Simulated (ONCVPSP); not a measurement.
**Pseudopotential generation, with input and output: Mn**

Manganese (Mn, Z = 25), core [Ar], reference valence 3d5 4s2, valence charge 7. Level asked for: ONCV potential, PBEsol, scalar-relativistic, made with ONCVPSP 4.0.1.

## Input file
```
# ATOM AND REFERENCE CONFIGURATION
# atsym  z   nc   nv     iexc    psfile
  Mn 25.00    5    2  -116133      upf
#
#   n    l    f
    1    0    2.00
    2    0    2.00
    2    1    6.00
    3    0    2.00
    3    1    6.00
    3    2    5.00
    4    0    2.00
#
# PSEUDOPOTENTIAL AND OPTIMIZATION
# lmax
    2
#
#   l,   rc,      ep,       ncon, nbas, qcut
    0    1.90    0.00    3    7    4.30
    1    1.50    0.09    4    8    5.90
    2    1.95    0.00    3    8    9.80
#
# LOCAL POTENTIAL
# lloc, lpopt,  rc(5),   dvloc0
    1    5    1.50    0.00
#
# VANDERBILT-KLEINMAN-BYLANDER PROJECTORs
# l, nproj, debl
    0    2    2.20
    1    0    1.00
    2    2    2.00
#
# MODEL CORE CHARGE
# icmod, fcfact, rcfact
    1    0.70    0.00
#
# LOG DERIVATIVE ANALYSIS
# epsh1, epsh2, depsh
   -2.00    5.00    0.02
#
# OUTPUT GRID
# rlmax, drl
    6.00    0.01
#
# TEST CONFIGURATIONS
# ncnf
    4
# nvcnf
#   n    l    f
    2
    3    2    5.00
    4    0    1.00
#
    2
    3    2    5.00
    4    0    0.00
#
    2
    3    2    4.00
    4    0    0.00
#
    2
    3    2    5.50
    4    0    1.50
#
```

Launched with:
```bash
oncvpsp.x < Mn.dat > Mn.out
```

## Log (extracts)
```
ONCVPSP  (Optimized Norm-Conservinng Vanderbilt PSeudopotential)
scalar-relativistic version 4.0.1

#   n    l    f        energy (Ha)
    1    0    2.00    -2.3602738E+02
    2    0    2.00    -2.7308692E+01
    2    1    6.00    -2.3143214E+01
    3    0    2.00    -3.1473679E+00
    3    1    6.00    -2.0021958E+00
    3    2    5.00    -2.4968332E-01
    4    0    2.00    -1.8833920E-01

Reference configufation results
  iterations    29
  all-electron total energy (Ha)   -1.15716478D+03

Begin loop to  construct optimized pseudo wave functions
and semi-local pseudopoentials for all angular momenta

   Wellstate for l =  0  n =  6
     eigenvalue =   2.0117
     asymptotic potential =   2.5117
     half-point radius =  4.2546

Calculating optimized projector #   1

 for l=   0

    Fraction of norm inside rc  0.136274
    Optimizing pswf for qcut=   4.30 a_B^-1,  ecut=   9.24 Ha
    Residual kinetic energy error=  5.97D-05 Ha

    Energy error per electron        Cutoff
         Ha          eV             Ha
         0.01000     0.27211        2.28
         0.00100     0.02721        3.80
         0.00010     0.00272        7.33
         0.00001     0.00027       54.71

Calculating optimized projector #   2

 for l=   0

    Fraction of norm inside rc  0.123966
    Optimizing pswf for qcut=   4.30 a_B^-1,  ecut=   9.24 Ha
    Residual kinetic energy error=  1.20D-03 Ha

    Energy error per electron        Cutoff
         Ha          eV             Ha
         0.01000     0.27211        6.31
         0.00100     0.02721        9.60
         0.00010     0.00272       55.98
         0.00001     0.00027       69.83

   Wellstate for l =  1  n =  4
     eigenvalue =   0.0900
     asymptotic potential =   0.5900
     half-point radius =  4.4798

Calculating optimized projector #   1

 for l=   1

    Fraction of norm inside rc  0.049359
    Optimizing pswf for qcut=   5.90 a_B^-1,  ecut=  17.42 Ha
    Residual kinetic energy error=  2.43D-01 Ha
 ERROR pspot:  first pseudo wave function has node,          program will stop
 ERROR pspot: try changing psp parameters for this l
```

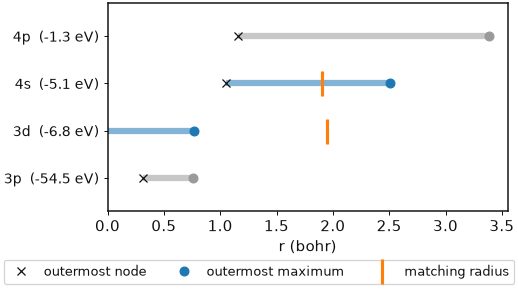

Fig. 1: Outer shells of the all-electron reference atom: each bar runs from the outermost node (or the nucleus) to the outermost maximum of u(r); the tick is the radius chosen for the pseudo-wave. Shells without a tick have no pseudo-wave of their own. Levels, nodes and maxima are from ld1.x, scalar-relativistic.

- Radii against the shells: 3d: 1.95 bohr, outside the maximum; 4s: 1.90 bohr, between node and maximum.

## Outcome

```
 quantity                      value
  outcome        ended with an error
 hardware  1 CPU thread, shared host
wall time                     0.82 s
```

## Diagnosis

The generator stopped with the message “ERROR pspot: first pseudo wave function has node, program will stop”. In words: the optimised pseudo-wave of the first projector has a node, so the radial equation cannot be inverted for a potential. It was at work on the p channel when it stopped.
